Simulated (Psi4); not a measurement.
# M06-2X/def2-SVPD (core potential) run of MoO3 (molybdenum trioxide)

What is the energy change on altering one bond length of MoO3 (molybdenum trioxide) at M06-2X/def2-SVPD (core potential)? 

Program for the calculation: Psi4 1.11.

### 1 The structure to begin with

MoO3: 4 atoms, total charge 0, spin state singlet. As SMILES, `[O]=[Mo](=[O])=[O]`. The shape is that of a PBE0-D4/def2-TZVP optimisation.

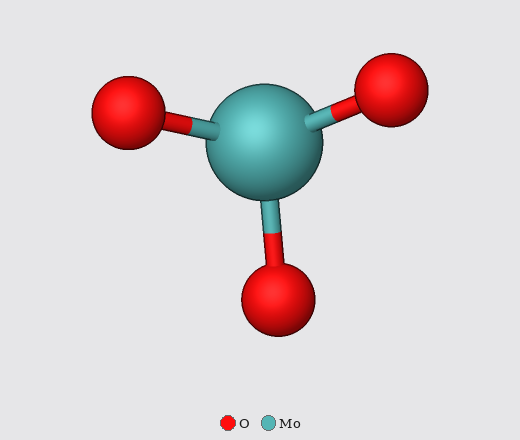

The structure, seen from a chosen angle (oxygen red, molybdenum teal).

### 2 Energy and gradient at M06-2X/def2-SVPD (core potential)

Contents of run.py:

```python
import numpy as np
from ase.calculators.psi4 import Psi4
from ase import Atoms

a = Atoms(['O', 'Mo', 'O', 'O'], positions=[
    [-0.968000, -0.149800, 1.262500],
    [-0.138100, -0.336500, -0.200300],
    [1.507000, -0.607600, 0.088800],
    [-0.345200, 1.033600, -1.171400],
])
calc = Psi4(atoms=a, method='m06-2x', basis='def2-SVPD', memory='1600MB', num_threads=1, charge=0, multiplicity=1, label='psi4-calc')
calc.psi4.set_options({'puream': True, 'e_convergence': 1e-09, 'd_convergence': 1e-08, 'scf_type': 'pk', 'dft_radial_points': 99, 'dft_spherical_points': 590})
a.calc = calc

forces = a.get_forces()
print(f'energy: {a.get_potential_energy():.6f} eV')
print('forces / eV A^-1')
print(np.round(forces, 5))
```

The run is started by

```
$ python run.py
```

psi4-calc.dat:

```text
[...]
    !!!  WARNING: ECP capability is in beta. Please check occupations closely.  !!!
[...]
  Running in c1 symmetry.
[...]
  Nuclear repulsion =  141.662163783728460
[...]
  Multiplicity = 1
[...]
  Nalpha       = 19
  Nbeta        = 19
[...]
    Number of basis functions: 103
[...]
   @RKS iter   1:  -292.36648330739689   -4.71482e-02   1.57772e-02 ADIIS/DIIS
[...]
   @RKS iter  15:  -293.52304040954459   -1.54046e-11   9.80815e-09 DIIS
[...]
    Orbital Energies [Eh]
    ---------------------
    Doubly Occupied:
       1A    -19.678470     2A    -19.678461     3A    -19.678438
       4A     -2.858246     5A     -1.841144     6A     -1.841130
       7A     -1.821057     8A     -1.043894     9A     -1.025297
      10A     -1.025282    11A     -0.534384    12A     -0.534379
      13A     -0.499866    14A     -0.499845    15A     -0.498929
      16A     -0.410200    17A     -0.399507    18A     -0.399497
      19A     -0.398415
[...]
  @RKS Final Energy:  -293.52304040954459
   => Energetics <=
    Nuclear Repulsion Energy =            141.6621637837284595
    One-Electron Energy =                -707.7028842584234098
    Two-Electron Energy =                 288.6897321424062852
    DFT Exchange-Correlation Energy =     -16.1720520772559411
    Empirical Dispersion Energy =           0.0000000000000000
    VV10 Nonlocal Energy =                  0.0000000000000000
    Total Energy =                       -293.5230404095445920
[...]
 Multipole Moments:
 ------------------------------------------------------------------------------------
     Multipole            Electronic (a.u.)      Nuclear  (a.u.)        Total (a.u.)
 ------------------------------------------------------------------------------------
 L = 1.  Multiply by 2.5417464519 to convert [e a0] to [Debye]
 Dipole X            :         -5.1487330            4.4055885           -0.7431445
 Dipole Y            :        -10.8858122            9.3146935           -1.5711186
 Dipole Z            :         -6.6110748            5.6567727           -0.9543021
 Magnitude           :                                                    1.9827682
[...]
  -Total Gradient:
     Atom            X                  Y                   Z
    ------   -----------------  -----------------  -----------------
       1       -0.002308549810     0.002971070068     0.007066815636
       2       -0.005444929887    -0.011445560912    -0.007028184407
       3        0.007360566121     0.001233013220     0.002474331094
       4        0.000343191902     0.007566783714    -0.002320724464
[...]
```

On the terminal:

```text
energy: -7987.168760 eV
forces / eV A^-1
[[ 0.11871 -0.15278 -0.36339]
 [ 0.27999  0.58855  0.3614 ]
 [-0.3785  -0.0634  -0.12724]
 [-0.01765 -0.3891   0.11934]]
```

Wall time 62 s (1 thread of Intel Xeon Platinum 8259CL at 2.50GHz (Skylake/Cascade Lake), shared host); peak memory 0.7 GiB.

### 3 The distorted shape

Contents of moo3.json:

```json
{
 "schema_name": "qcschema_input",
 "schema_version": 1,
 "molecule": {
  "schema_name": "qcschema_molecule",
  "schema_version": 2,
  "symbols": ["O", "Mo", "O", "O"],
  "geometry": [-4.31628565, 0.12676283, 1.94872337, -2.74800194, -0.22604904, -0.815568, 2.84781727, -1.14819759, 0.16780768, -3.13936422, 2.36306472, -2.65068104],
  "molecular_charge": 0,
  "molecular_multiplicity": 1,
  "fix_symmetry": "c1",
  "fix_com": true,
  "fix_orientation": true
 },
 "driver": "gradient",
 "model": {
  "method": "m06-2x",
  "basis": "def2-SVPD"
 },
 "keywords": {
  "puream": true,
  "e_convergence": 1e-09,
  "d_convergence": 1e-08,
  "scf_type": "pk",
  "dft_radial_points": 99,
  "dft_spherical_points": 590,
  "scf_properties": ["QUADRUPOLE", "WIBERG_LOWDIN_INDICES", "MULLIKEN_CHARGES"]
 }
}
```

The run is started by

```
$ psi4 --qcschema moo3.json -n 1 --memory 1600MB
```

stdout (excerpt; [...] marks lines left out):

```text
[...]
    !!!  WARNING: ECP capability is in beta. Please check occupations closely.  !!!
[...]
  Running in c1 symmetry.
[...]
  Nuclear repulsion =  118.791893758417714
[...]
  Multiplicity = 1
[...]
  Nalpha       = 19
  Nbeta        = 19
[...]
    Number of basis functions: 103
[...]
   @RKS iter   1:  -291.22027561341088    7.99493e-01   1.74647e-02 ADIIS/DIIS
[...]
   @RKS iter  48:  -293.24533959951378   -7.36691e-11   9.18546e-09 DIIS
[...]
  @RKS Final Energy:  -293.24533959951378
   => Energetics <=
    Nuclear Repulsion Energy =            118.7918937584177144
    One-Electron Energy =                -661.5714309818864649
    Two-Electron Energy =                 265.5784060419434240
    DFT Exchange-Correlation Energy =     -16.0442084179884681
    Empirical Dispersion Energy =           0.0000000000000000
    VV10 Nonlocal Energy =                  0.0000000000000000
    Total Energy =                       -293.2453395995137839
[...]
 Multipole Moments:
 ------------------------------------------------------------------------------------
     Multipole            Electronic (a.u.)      Nuclear  (a.u.)        Total (a.u.)
 ------------------------------------------------------------------------------------
 L = 1.  Multiply by 2.5417464519 to convert [e a0] to [Debye]
 Dipole X            :         74.2420292          -75.3346880           -1.0926588
 Dipole Y            :         -8.9528506            7.5683531           -1.3844975
 Dipole Z            :         14.7381719          -15.6911519           -0.9529800
 Magnitude           :                                                    2.0047213
 L = 2.  Multiply by 1.3450342976 to convert [e a0^2] to [Debye ang]
 Quadrupole XX       :       -430.9071335          398.4891470          -32.4179864
 Quadrupole XY       :         86.3455190          -81.1876139            5.1579051
[...]
  Mulliken Charges: (a.u.)
   Center  Symbol    Alpha    Beta     Spin     Total
[...]
  -Total Gradient:
     Atom            X                  Y                   Z
    ------   -----------------  -----------------  -----------------
       1       -0.017499370275     0.004088816512     0.034170302714
       2       -0.026794808049    -0.028367552262    -0.020708812019
       3        0.047262223100    -0.006988166543     0.008694755186
       4       -0.003081082217     0.031420548053    -0.022110595989
[...]
```

The result, in JSON:

```text
{
 "driver": "gradient",
 "model": {
  "method": "m06-2x",
  "basis": "def2-SVPD"
 },
 "success": true,
 "return_result": [-0.017499370274953532, 0.0040888165121407034, 0.03417030271422272, -0.026794808049139848, -0.028367552262477586, -0.0207088120194796, 0.04726222309987559, -0.0069881665432042495, 0.008694755185911573, -0.0030810822169273153, 0.03142054805298765, -0.02211059598942905],
 "properties": {
  "calcinfo_nbasis": 103,
  "calcinfo_nmo": 103,
  "calcinfo_nalpha": 19,
  "calcinfo_nbeta": 19,
  "calcinfo_natom": 4,
  "nuclear_repulsion_energy": 118.79189375841771,
  "return_energy": -293.2453395995138,
  "return_gradient": [-0.017499370274953532, 0.0040888165121407034, 0.03417030271422272, -0.026794808049139848, -0.028367552262477586, -0.0207088120194796, 0.04726222309987559, -0.0069881665432042495, 0.008694755185911573, -0.0030810822169273153, 0.03142054805298765, -0.02211059598942905],
  "scf_one_electron_energy": -661.5714309818865,
  "scf_two_electron_energy": 265.5784060419434,
  "scf_xc_energy": -16.044208417988468,
  "scf_dipole_moment": [-1.0926587584868628, -1.3844974948447817, -0.9529800095647261],
  "scf_total_energy": -293.2453395995138,
  "scf_total_gradient": [-0.017499370274953532, 0.0040888165121407034, 0.03417030271422272, -0.026794808049139848, -0.028367552262477586, -0.0207088120194796, 0.04726222309987559, -0.0069881665432042495, 0.008694755185911573, -0.0030810822169273153, 0.03142054805298765, -0.02211059598942905],
  "scf_iterations": 48
 }
}
```

It took 2.2 min on 1 thread of Intel Xeon Platinum 8259CL at 2.50GHz (Skylake/Cascade Lake), shared host; peak memory 0.73 GiB.

### 4 What came out

Level: M06-2X/def2-SVPD (core potential).

```
                                                          quantity          value
                                         first shape: total energy  -293.52304 Eh
                                        first shape: dipole moment         5.04 D
                                          first shape: HOMO energy      -10.84 eV
                                          first shape: LUMO energy       -4.15 eV
                                        first shape: HOMO–LUMO gap        6.69 eV
                             first shape: largest force on an atom     0.745 eV/Å
                                     distorted shape: total energy  -293.24534 Eh
                                    distorted shape: dipole moment         5.10 D
                                      distorted shape: HOMO energy       -8.22 eV
                                      distorted shape: LUMO energy       -4.83 eV
                                    distorted shape: HOMO–LUMO gap        3.40 eV
                         distorted shape: largest force on an atom     2.497 eV/Å
energy change with the Mo2–O3 bond stretched from 1.692 to 3.046 Å       7.557 eV
```

What this shows: With the Mo2–O3 bond stretched from 1.692 to 3.046 Å the energy rises by 7.56 eV (174 kcal/mol). The first shape isn't relaxed at this level, so the change isn't measured from a minimum. A restricted reference can't describe the breaking bond well at this length. The largest force (first shape) is 0.75 eV/Å: the shape isn't a stationary point for this species at this level.
